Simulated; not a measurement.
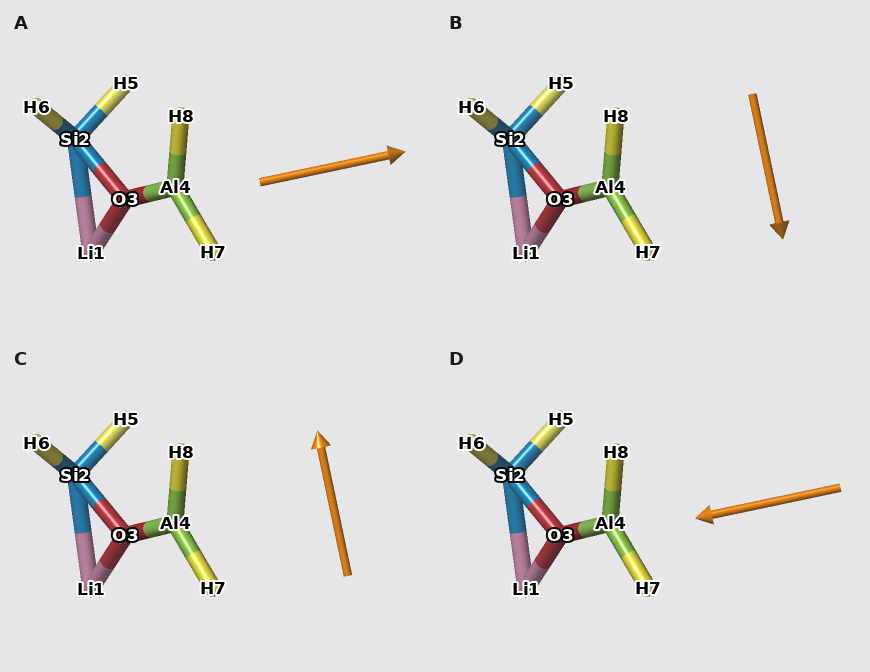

The same molecule four times, each with an arrow. The geometry was computed by an optimisation with PBE0-D4/def2-TZVP. No frequency run is at hand to confirm it as a minimum. Properties computed with RKS PBE0-D4/def2-TZVP.

> Which arrow points along the dipole moment, from the negative to the positive end?

B. The dipole moment is 5.25 D; it points from the side of H5, H6 to the side of H7 (the outermost atoms at the two ends).

Time and hardware: the PBE0-D4/def2-TZVP relaxation behind this (8 atoms in its input) took 44 s (wall time) on 2 threads of Arm Neoverse V1. The host was shared, so the time is rough. The program was a development build.
